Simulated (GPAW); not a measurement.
# HgBr2 (2H monolayer): G0W0 on several meshes in GPAW

Wanted: mesh dependence and cost of G0W0 for HgBr2 (2H monolayer).

Calculated with GPAW 26.7.0; PBE and many-body steps on it, plane waves.

**1. The structure**

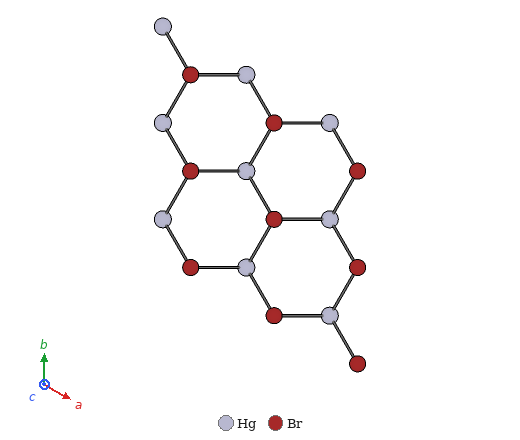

The starting structure, seen from above (mercury light grey, bromine red). 3×3×1 cells are drawn.

The cell holds 3 atoms: 1 Hg and 2 Br. Cell: a = 3.979 Å, b = 3.979 Å, c = 14.200 Å, α = 90.0°, β = 90.0°, γ = 120.0°. Vacuum lies along c.

As a file:

```
Hg Br
1.0
     3.97855    0.00000    0.00000
    -1.98928    3.44553    0.00000
     0.00000    0.00000   14.20000
Hg Br
1 2
Direct
  0.33333 0.66667 0.50000
  0.66667 0.33333 0.62457
  0.66667 0.33333 0.37543
```

The structure was relaxed with PBE. The runs that relaxed it are not among those shown. Spin-orbit coupling is left out unless a step names it.

**2. Empty states on the mesh, 6×6×1 mesh, 326 bands**

This step: GPAW 26.7.0; DFT, PBE, plane waves, PAW.

The sums over transitions need many empty states on a uniform mesh; this step solves for them.

Contents of run.py:

```python
import json
import numpy as np
from gpaw.mpi import world
from gpaw import GPAW

calc = GPAW('gs.gpw').fixed_density(kpts={'size': (6, 6, 1), 'gamma': True},
    parallel={'domain': 1, 'band': 1},
    txt='nscf.txt')
calc.diagonalize_full_hamiltonian(nbands=326)
calc.write('full.gpw', mode='all')
res = {}
kpts = calc.get_ibz_k_points()
res['kpts'] = kpts
res['eigenvalues'] = [calc.get_eigenvalues(kpt=k) for k in range(len(kpts))]
res['n_electrons'] = calc.get_number_of_electrons()

if world.rank == 0:
    with open('result.json', 'w') as f:
        json.dump(res, f, default=lambda x: x.tolist())
```

The run is started by

```sh
> mpirun -n 4 gpaw python run.py
```

Numbers of over 12 decimals in the logs are rounded to 6 here.

The log of the run:

```text
Diagonalizing LCAO Hamiltonian
Converting LCAO to pw mode
convergence criteria:
- Maximum integral of absolute [eigenst]ate change: 4e-08 eV^2 / valence electron
maximum number of iterations: 100

SCF iterations
|iter     |     time |      energy | eigst |  dens |
|iter:   1|  |             | +0.42 |       |
|iter:   2|  |             | -0.34 |       |
|iter:   3|  |             | -0.83 |       |
[...]
|iter:  12|  |             | -6.98 |       |
|iter:  13|  |             | -7.23 |       |
|iter:  14|  |             | -7.42c|       |
SCF steps: 14
  __  _  _
 | _ |_)|_||  |
 |__||  | ||/\| - 26.7.0

Input parameters:
  mode=PW(ecut=450.000000),
  convergence={'density': 1e-06, 'bands': -3},
  gpts=array([20, 20, 70]),
  kpts=MonkhorstPack(size=(6, 6, 1), gamma=True),
  maxiter=100,
  nbands=23,
  occupations=Occupations(name='fermi-dirac', width=0.001, fixmagmom=False),
  parallel={'domain': 1, 'band': 1},
  xc=XC(name='PBE')
Matrix size: 4189x4189
# Writing to full.gpw (mode='all')
  [... matrices ...]

timing:  # [seconds]
  Total: 135.588  # ━━━━━━━━━━━━━━━━━━━━━━━━━━━━━━━━━━━━━━━━━━━━━━━━━━━━━━━━━
```

It took 2.4 min on 4 MPI ranks of Arm Neoverse V1, shared host; peak memory 5.8 GiB; 9.4 min of CPU time.

Numbers from this step:

- gap: 1.781 eV
- k of the valence top: 0, 0, 0
- k of the conduction bottom: 0, 0, 0
- least direct gap: 1.781 eV
- k points computed: 7
- lowest point of the top converged band, above the valence top: 79.7397 eV

On this mesh the gap is 1.781 eV.

**3. 6×6×1**

Now the one-shot GW correction: screening in the RPA, then the self-energy of the levels asked for.

This step: G0W0 on PBE, plane waves, PAW.

Contents of run.py:

```python
import json
import numpy as np
from gpaw.mpi import world
from gpaw.response.g0w0 import G0W0

gw = G0W0('full.gpw',
    filename='gw',
    kpts=[0],
    bands=(14, 18),
    ecut=24,
    nbands=51,
    truncation='2D',
    integrate_gamma='sphere',
    q0_correction=True,
    frequencies={'type': 'nonlinear', 'domega0': 0.15, 'omega2': 15.0},
    eta=0.1,
    nblocksmax=True)
gw.calculate()
res = {mode: {k: v for k, v in r.items() if k != 'sigma_eskwn'}
       for mode, r in gw.all_results.items()}

if world.rank == 0:
    with open('result.json', 'w') as f:
        json.dump(res, f, default=lambda x: x.tolist())
```

The run is started by

```sh
> mpirun -n 4 gpaw python run.py
```

The log of the run:

```text
Using integrator: PointIntegrator
NonLinearFrequencyDescriptor(from 0.000 to 84.506 eV, 170 points)
Nonperiodic BCs:  [False False  True]
Using integrator: PointIntegrator
NonLinearFrequencyDescriptor(from 0.000 to 84.506 eV, 170 points)
Nonperiodic BCs:  [False False  True]
Applying analytical 2D correction to W:
    Evaluating Gamma point contribution to W on a 23x23x1 grid
  ___  _ _ _
 |   || | | |
 | | || | | |
 |__ ||_____|
 |___|

BZ k-points: Symmetries present (total): 12

  [... matrices ...]
36 k-points: 6 x 6 x 1 Monkhorst-Pack grid + [1/12,1/12,0.000000]
7 k-points in the irreducible part of the Brillouin zone
       k-points in crystal coordinates                weights
   0:     0.00000000    0.00000000    0.00000000          1/36
   1:     0.16666667    0.00000000    0.00000000          6/36
   2:     0.33333333   -0.16666667    0.00000000          6/36
   3:     0.33333333    0.00000000    0.00000000          6/36
   4:     0.33333333    0.33333333    0.00000000          2/36
   5:     0.50000000    0.33333333    0.00000000         12/36
   6:     0.50000000    0.50000000    0.00000000          3/36

Distributing spins, k-points and bands (1 x 1 x 4) over 1 process
Number of blocks: 4

Quasi particle states:
k-points (IBZ indices): [0]
Band range: (14, 18)
  [... matrices ...]
Computational parameters:
Plane wave cut-off: 24 eV
Number of bands: 51
Coulomb cutoff: 2D
Broadening: 0.1 eV

fxc modes: GW
Kernel: RPA
Using full-frequency real axis integration
Summing all q:

Calculating screened Coulomb potential
2D Coulomb truncation
NonLinearFrequencyDescriptor(from 0.000 to 84.506 eV, 170 points)
Removing empty qpoint cache files...

Calculating chi0 body with:
    Ground state adapter containing:
    Number of spins: 1
    Number of kpoints: 36
    Number of irreducible kpoints: 7
    Number of completely occupied states: 16
    Number of partially occupied states: 16
    Occupied states memory: 6.8359375 M / cpu

    Linear response parametrization:
    q_c: [1.3877787807814457e-17, 1.3877787807814457e-17, 0.0]
    Number of frequency points: 170
    Planewave cutoff: 24.0
    Number of bands: 51
    Number of planewaves: 53
    Broadening (eta): 0.1
    comm.size: 4
    kncomm.size: 1
    blockcomm.size: 4

    Memory estimate of potentially large arrays:
        chi0_wGG: 1.821632 M / cpu
Integrating chi0 body.

Symmetries of q_c:
    Direct symmetries (Uq -> q): 12
    Indirect symmetries (TUq -> q): 12
In total 24 allowed symmetries.

  [... matrices ...]
7 groups of equivalent kpoints. 80.555556% reduction.

Integral kind: spectral function
Integrating chi0 head and wings.

Symmetries of q_c:
    Direct symmetries (Uq -> q): 12
    Indirect symmetries (TUq -> q): 12
In total 24 allowed symmetries.

  [... matrices ...]
7 groups of equivalent kpoints. 80.555556% reduction.

Integral kind: spectral function wings

Calculating chi0 body with:
    Ground state adapter containing:
    Number of spins: 1
    Number of kpoints: 36
    Number of irreducible kpoints: 7
    Number of completely occupied states: 16
    Number of partially occupied states: 16
[... the further q-points ...]

Results:
f:      Occupation numbers
eps:     KS-eigenvalues [eV]
vxc:     KS vxc [eV]
exx:     Exact exchange [eV]
sigma:   Self-energies [eV]
dsigma:  Self-energy derivatives
Z:       Renormalization factors
qp:      QP-energies [eV]

k-point 0 (0): (0.000, 0.000, 0.000)                GW
band       f     eps     vxc     exx   sigma  dsigma       Z      qp
                                                                   GW
  14   1.000  -3.107 -17.088 -20.398   2.729  -0.350   0.741  -3.538
  15   1.000  -3.107 -17.088 -20.398   2.729  -0.350   0.741  -3.538
  16   0.000  -1.326 -14.339 -11.238  -1.323  -0.276   0.784   0.068
  17   0.000   2.496  -9.191  -5.447  -2.345  -0.211   0.826   3.650
```

Run time: 20 s. Hardware: 4 MPI ranks; peak memory 1.7 GiB.

This step gave:

```
G0W0 gap on the points computed              : 3.606 eV
least direct G0W0 gap on the computed points : 3.606 eV
Z at the valence top                         : 0.7406
Z at the conduction bottom                   : 0.7840
starting gap on the mesh                     : 1.781 eV
k of the valence top                         : 0, 0, 0
k of the conduction bottom                   : 0, 0, 0
```

The gap on the mesh goes from 1.78 eV to 3.61 eV, a correction of +1.82 eV.

**4. Empty states on the mesh, 9×9×1 mesh, 61 bands**

This step: DFT, PBE, plane waves, PAW.

Contents of run.py:

```python
import json
import numpy as np
from gpaw.mpi import world
from gpaw import GPAW

calc = GPAW('gs.gpw').fixed_density(kpts={'size': (9, 9, 1), 'gamma': True},
    nbands=71,
    convergence={'bands': 61},
    txt='nscf.txt')
calc.write('full.gpw', mode='all')
res = {}
kpts = calc.get_ibz_k_points()
res['kpts'] = kpts
res['eigenvalues'] = [calc.get_eigenvalues(kpt=k) for k in range(len(kpts))]
res['n_electrons'] = calc.get_number_of_electrons()

if world.rank == 0:
    with open('result.json', 'w') as f:
        json.dump(res, f, default=lambda x: x.tolist())
```

The run is started by

```sh
> mpirun -n 4 gpaw python run.py
```

The log of the run:

```text
Diagonalizing LCAO Hamiltonian
Converting LCAO to pw mode
convergence criteria:
- Maximum integral of absolute [eigenst]ate change: 4e-08 eV^2 / valence electron
maximum number of iterations: 100

SCF iterations
|iter     |     time |      energy | eigst |  dens |
|iter:   1|  |             | +3.51 |       |
|iter:   2|  |             | +2.13 |       |
|iter:   3|  |             | +0.98 |       |
[...]
|iter:  10|  |             | -5.94 |       |
|iter:  11|  |             | -6.87 |       |
|iter:  12|  |             | -7.43c|       |
SCF steps: 12
  __  _  _
 | _ |_)|_||  |
 |__||  | ||/\| - 26.7.0

Input parameters:
  mode=PW(ecut=450.000000),
  convergence={'bands': 61},
  gpts=array([20, 20, 70]),
  kpts=MonkhorstPack(size=(9, 9, 1), gamma=True),
  maxiter=100,
  nbands=71,
  occupations=Occupations(name='fermi-dirac', width=0.001, fixmagmom=False),
  parallel={},
  xc=XC(name='PBE')
# Writing to full.gpw (mode='all')
  [... matrices ...]

timing:  # [seconds]
  Total: 0.045  # ━━━━━━━━━━━━━━━━━━━━━━━━━━━━━━━━━━━━━━━━━━━━━━━━━━━━━━━━━━━
```

Wall time 18 s (4 MPI ranks); peak memory 0.89 GiB.

Numbers from this step:

```
gap                                                           : 1.781 eV
k of the valence top                                          : 0, 0, 0
k of the conduction bottom                                    : 0, 0, 0
least direct gap                                              : 1.781 eV
k points computed                                             : 12
lowest point of the top converged band, above the valence top : 23.25 eV
```

On this mesh the gap is 1.781 eV.

**5. 9×9×1**

This step: G0W0 on PBE, plane waves, PAW.

Contents of run.py:

```python
import json
import numpy as np
from gpaw.mpi import world
from gpaw.response.g0w0 import G0W0

gw = G0W0('full.gpw',
    filename='gw',
    kpts=[0],
    bands=(14, 18),
    ecut=24,
    nbands=51,
    truncation='2D',
    integrate_gamma='sphere',
    q0_correction=True,
    frequencies={'type': 'nonlinear', 'domega0': 0.15, 'omega2': 15.0},
    eta=0.1,
    nblocksmax=True)
gw.calculate()
res = {mode: {k: v for k, v in r.items() if k != 'sigma_eskwn'}
       for mode, r in gw.all_results.items()}

if world.rank == 0:
    with open('result.json', 'w') as f:
        json.dump(res, f, default=lambda x: x.tolist())
```

The run is started by

```sh
> mpirun -n 4 gpaw python run.py
```

The log of the run:

```text
Using integrator: PointIntegrator
NonLinearFrequencyDescriptor(from 0.000 to 84.506 eV, 170 points)
Nonperiodic BCs:  [False False  True]
Using integrator: PointIntegrator
NonLinearFrequencyDescriptor(from 0.000 to 84.506 eV, 170 points)
Nonperiodic BCs:  [False False  True]
Applying analytical 2D correction to W:
    Evaluating Gamma point contribution to W on a 15x15x1 grid
  ___  _ _ _
 |   || | | |
 | | || | | |
 |__ ||_____|
 |___|

BZ k-points: Symmetries present (total): 12

  [... matrices ...]
81 k-points: 9 x 9 x 1 Monkhorst-Pack grid
12 k-points in the irreducible part of the Brillouin zone
       k-points in crystal coordinates                weights
   0:     0.00000000    0.00000000    0.00000000          1/81
   1:     0.11111111    0.00000000    0.00000000          6/81
   2:     0.22222222   -0.11111111    0.00000000          6/81
[...]
9:     0.44444444    0.00000000    0.00000000          6/81
          ...
  11:     0.44444444    0.44444444    0.00000000          6/81

Distributing spins, k-points and bands (1 x 1 x 4) over 1 process
Number of blocks: 4

Quasi particle states:
k-points (IBZ indices): [0]
Band range: (14, 18)
  [... matrices ...]
Computational parameters:
Plane wave cut-off: 24 eV
Number of bands: 51
Coulomb cutoff: 2D
Broadening: 0.1 eV

fxc modes: GW
Kernel: RPA
Using full-frequency real axis integration
Summing all q:

Calculating screened Coulomb potential
2D Coulomb truncation
NonLinearFrequencyDescriptor(from 0.000 to 84.506 eV, 170 points)
Removing empty qpoint cache files...

Calculating chi0 body with:
    Ground state adapter containing:
    Number of spins: 1
    Number of kpoints: 81
    Number of irreducible kpoints: 12
    Number of completely occupied states: 16
    Number of partially occupied states: 16
    Occupied states memory: 6.8359375 M / cpu

    Linear response parametrization:
    q_c: [0.0, 0.0, 0.0]
    Number of frequency points: 170
    Planewave cutoff: 24.0
    Number of bands: 51
    Number of planewaves: 53
    Broadening (eta): 0.1
    comm.size: 4
    kncomm.size: 1
    blockcomm.size: 4

    Memory estimate of potentially large arrays:
        chi0_wGG: 1.821632 M / cpu
Integrating chi0 body.

Symmetries of q_c:
    Direct symmetries (Uq -> q): 12
    Indirect symmetries (TUq -> q): 12
In total 24 allowed symmetries.

  [... matrices ...]
12 groups of equivalent kpoints. 85.185185% reduction.

Integral kind: spectral function
Integrating chi0 head and wings.

Symmetries of q_c:
    Direct symmetries (Uq -> q): 12
    Indirect symmetries (TUq -> q): 12
In total 24 allowed symmetries.

  [... matrices ...]
12 groups of equivalent kpoints. 85.185185% reduction.

Integral kind: spectral function wings

Calculating chi0 body with:
    Ground state adapter containing:
    Number of spins: 1
    Number of kpoints: 81
    Number of irreducible kpoints: 12
    Number of completely occupied states: 16
    Number of partially occupied states: 16
    Occupied states memory: 6.8359375 M / cpu

[... the further q-points ...]

Results:
f:      Occupation numbers
eps:     KS-eigenvalues [eV]
vxc:     KS vxc [eV]
exx:     Exact exchange [eV]
sigma:   Self-energies [eV]
dsigma:  Self-energy derivatives
Z:       Renormalization factors
qp:      QP-energies [eV]

k-point 0 (0): (0.000, 0.000, 0.000)                GW
band       f     eps     vxc     exx   sigma  dsigma       Z      qp
                                                                   GW
  14   1.000  -3.107 -17.088 -20.393   2.730  -0.370   0.730  -3.527
  15   1.000  -3.107 -17.088 -20.393   2.730  -0.370   0.730  -3.527
  16   0.000  -1.326 -14.339 -11.265  -1.313  -0.279   0.782   0.051
  17   0.000   2.496  -9.191  -5.452  -2.335  -0.219   0.820   3.647
```

The job ended after 54 s (4 MPI ranks; peak memory 1.6 GiB).

This step gave:

```yaml
g0w0_gap_on_the_points_computed: 3.578 eV
least_direct_g0w0_gap_on_the_computed_points: 3.578 eV
z_at_the_valence_top: 0.7299
z_at_the_conduction_bottom: 0.7820
starting_gap_on_the_mesh: 1.781 eV
k_of_the_valence_top: 0, 0, 0
k_of_the_conduction_bottom: 0, 0, 0
```

Against G0W0 in GPAW (6×6×1 mesh, 51 bands, screening to 24 eV, full frequency, Hilbert transform), the gap moves by −0.028 eV.

**6. The runs together**

Times are wall times on 4 MPI ranks of Arm Neoverse V1, shared host, good to a factor of about two.

| run | mesh | bands | screening cutoff (eV) | DFT gap (eV) | gap on the mesh (eV) | direct (eV) | time |
| --- | --- | --- | --- | --- | --- | --- | --- |
| 6×6×1 | 6×6×1 | 51 | 24 | 1.781 | 3.606 | 3.606 | 20 s |
| 9×9×1 | 9×9×1 | 51 | 24 | 1.781 | 3.578 | 3.578 | 54 s |

**7. Summary of results**

| Property | Result |
| --- | --- |
| 6×6×1 | 3.606 eV |
| 9×9×1 | 3.578 eV |
| known limits | not at the basis limit; no spin-orbit coupling |

In words: 9×9×1: −0.028 eV against 6×6×1. Bands and cutoff are finite, so the gap is not at the basis limit. The miss can reach some tenths of an eV and take either sign; the mesh is an error of its own. These stock PAW sets were not made for GW; the filled d or f shell of Br lies in the frozen core, which bears on start and correction. In the G0W0 runs levels were corrected at 1 k point alone, so a gap called «on the mesh» is the least over those, and an edge elsewhere would be missed. Mesh or cutoff lie under what a gap needs, so these runs test behaviour and cost; their gaps are not to be quoted. The many-body steps are scalar-relativistic: spin-orbit coupling is not in them.

[Paths, hosts, dates, memory and timing lines, banners, echoed tables and standing remarks are left out of the program output.]

[Logs are printed without paths, hosts, clocks, repeated set-up lines and the standing remarks that a program may print on its own settings, such as how far it seeks lower states.]

[Runs of the session that timed out or met a known fault of the program may be left out.]

[Hosts, paths, dates, database ids (printed as entryN), source tags and the programs' standing remarks are cut or masked in the printed files.]
